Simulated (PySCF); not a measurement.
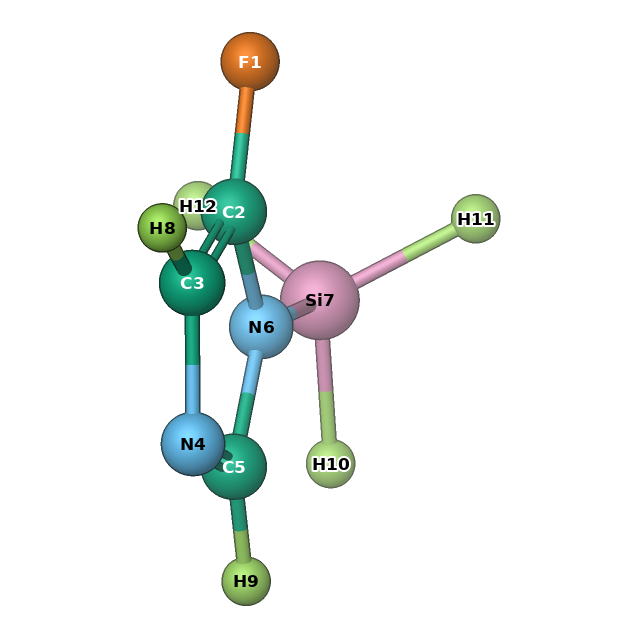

Si7 lies behind N6. The molecule seen a little off the N6–Si7 bond, N6 in front. Depth is shown by fading: the farther an atom, the more it takes the colour of the background. The computed structure is the end point of a PBE0-D3(BJ)/def2-SVP optimisation. No frequency run is at hand to confirm it as a minimum.

What is the torsion angle C2–N6–Si7–H10? The sign is positive where the front bond must turn clockwise to cover the back bond.

180°, antiperiplanar (anti).

Cost: the PBE0-D3(BJ)/def2-SVP geometry optimisation behind this (12 atoms in its input) took 38 s (wall time) on one thread of Arm Neoverse V1, with a peak memory of 0.53 GiB. The host was shared with other jobs.
